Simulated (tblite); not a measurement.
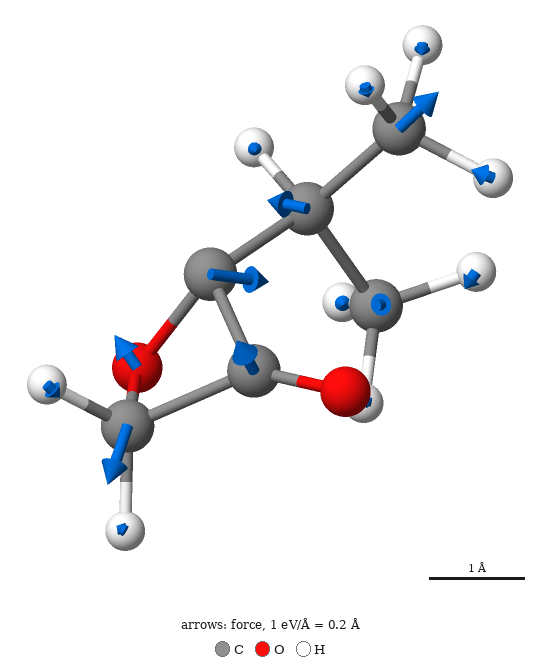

Starting geometry of C6H9O2 (multiplicity 2) with the computed forces as blue arrows. The picture is a ball-and-stick view, seen from a free direction.

Theory: GFN2-xTB geometry optimisation, gas phase (tblite 0.8.0). 

What follows when this structure is relaxed?

Answer. It isn't relaxed: the largest force vector, on a C atom, is 3.83 eV/Å. The final displacements have little in common with the starting forces (cosine between the two patterns 0.26). The energy falls by 41.3 kcal/mol in 87 geometry steps. The atom that moves furthest after the best rigid fit is an H atom (1.13 Å). By element the largest moves are H 1.13 Å, C 0.43 Å, O 0.41 Å. Some distances before and after: C–C 1.469 → 1.529 Å, C–C 1.489 → 1.544 Å, C–O 1.399 → 1.447 Å, C–O 1.407 → 1.363 Å. Among the angles between lasting bonds that change: C–C–C 118.4° → 138.9°, C–C–O 115.6° → 125.7°, O–C–C 88.7° → 95.4°. Among other motions, torsion angles change about C–C by about 45°, C–C by about 35°. The run took 0.41 s on 1 thread of Arm Neoverse V2, with other jobs on the host.
